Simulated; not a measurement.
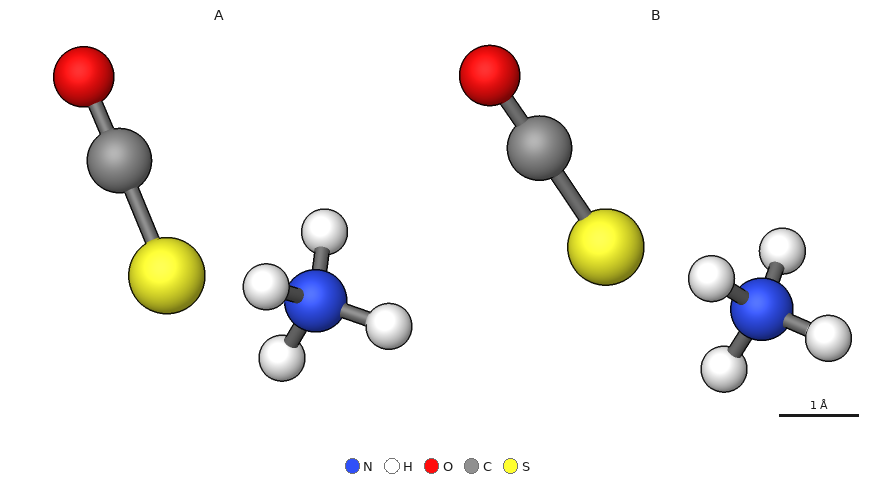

Two geometries of CH$_{4}$NOS (charge +1) (coarse preliminary run), drawn at one scale. One is the start of a relaxation, the other its converged end. Style: ball-and-stick. Shown from a free direction.

Method: RKS PBE-D4/def2-SVP. Set-up: force threshold 0.03 eV/Å; at most 250 steps.

> Which of the two is the end point?

Structure A is the relaxed one. Over 7 geometry steps the energy falls by 16.4 kJ/mol. The largest force component goes from 2 to 0.0084 eV/Å. The O atom moves most after the best rigid fit: 0.70 Å. By element the largest moves are O 0.70 Å, S 0.48 Å, H 0.42 Å, C 0.34 Å, N 0.18 Å. Among the contacts that change: C–S 1.547 → 1.592 Å, H–N 1.043 → 1.067 Å, C–O 1.143 → 1.163 Å, H–N 1.027 → 1.037 Å. The run took 4.8 s on 4 threads of Intel Xeon Platinum 8488C, on a shared host.

Limits of the set-up: the start holds two separate molecules, 2.2 Å apart at their closest, whose relative position is a soft coordinate.
